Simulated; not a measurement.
## Single-point calculation of C₂H₇BBrN

The run: single-point calculation of C₂H₇BBrN. Method and program: RKS B3LYP-D3/def2-SVP.

The geometry comes from this level: PBE0-D4/def2-TZVP.

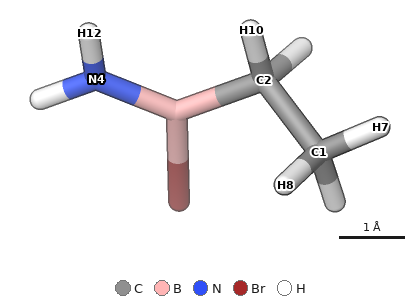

*The structure (stick view, seen at a tilt; atoms are numbered from 1 in the order of the input).*

Bond lengths as drawn: B–Br 1.95 Å, B–C 1.57 Å, B–N 1.39 Å, C–C 1.53 Å, C–H 1.09 to 1.10 Å and H–N 1.01 Å.

Input file:
```yaml
crystal:
  periodic: [false, false, false]
  atoms:
    - {symbol: C, position_ang: [-1.664752, -0.027697, -0.213438]}
    - {symbol: C, position_ang: [-0.252023, -0.554116, -0.464539]}
    - {symbol: B, position_ang: [0.893020, 0.405264, 0.008203]}
    - {symbol: N, position_ang: [1.901008, 0.037709, 0.886184]}
    - {symbol: Br, position_ang: [0.947493, 2.237320, -0.667410]}
    - {symbol: H, position_ang: [-1.818246, 0.932313, -0.710066]}
    - {symbol: H, position_ang: [-2.419522, -0.723933, -0.585729]}
    - {symbol: H, position_ang: [-1.849551, 0.122578, 0.853242]}
    - {symbol: H, position_ang: [-0.120626, -0.723178, -1.540700]}
    - {symbol: H, position_ang: [-0.129013, -1.534338, 0.011472]}
    - {symbol: H, position_ang: [2.638955, 0.657804, 1.172368]}
    - {symbol: H, position_ang: [1.950255, -0.884824, 1.284414]}
basis:
  gaussian: {orbitals: def2-SVP}
hamiltonian: {xc: {name: B3LYP-D3}}
output: {forces: true}
```

Machine: 4 threads of Arm Neoverse V2, 23 GiB of memory available, shared host.

Command:
```bash
dft run in.yaml --threads 4 --pin off --events-out ev --progress --plain --max-ram 10444MiB
```

What the program printed:
```
Error: YAML parse error: error: line 18 column 19: hamiltonian.xc: no functional is named "B3LYP-D3"; the names, which are not case-sensitive, are SVWN5, SPW92, PBE, PBE0, PBEsol, revPBE, revPBE0, RPBE, rPW86-PBE, HSE06, wPBEh, LC-wPBE, HISS, HF, BLYP, B3LYP, B3LYP5, BHLYP, CAM-B3LYP, r2SCAN, r2SCANh, r2SCAN0, r2SCAN50, B97, wB97, wB97X, wB97X-V, B97M-V, wB97M-V, B2PLYP, B2GP-PLYP, PBE0-DH, PBE-QIDH
  --> <input>:18:19
   |
16 | basis:
17 |   gaussian: {orbitals: def2-SVP}
18 | hamiltonian: {xc: {name: B3LYP-D3}}
   |                   ^ hamiltonian.xc: no functional is named "B3LYP-D3"; the names, which are not case-sensitive, are SVWN5, SPW92, PBE, PBE0, PBEsol, revPBE, revPBE0, RPBE, rPW86-PBE, HSE06, wPBEh, LC-wPBE, HISS, HF, BLYP, B3LYP, B3LYP5, BHLYP, CAM-B3LYP, r2SCAN, r2SCANh, r2SCAN0, r2SCAN50, B97, wB97, wB97X, wB97X-V, B97M-V, wB97M-V, B2PLYP, B2GP-PLYP, PBE0-DH, PBE-QIDH
19 | output: {forces: true}
   |
```

What the run reported:

| quantity | value |
| --- | --- |
| outcome | refused by the program |

A setting was made wrong on purpose: method. The program refused the input: “YAML parse error: error: line 18 column 19: hamiltonian.xc: no functional is named "B3LYP-D3" …”

Cost: the run behind this (12 atoms in its input) lasted 0.05 s of wall time on 4 threads of Arm Neoverse V2. The machine was shared with other jobs. The program was a development build.
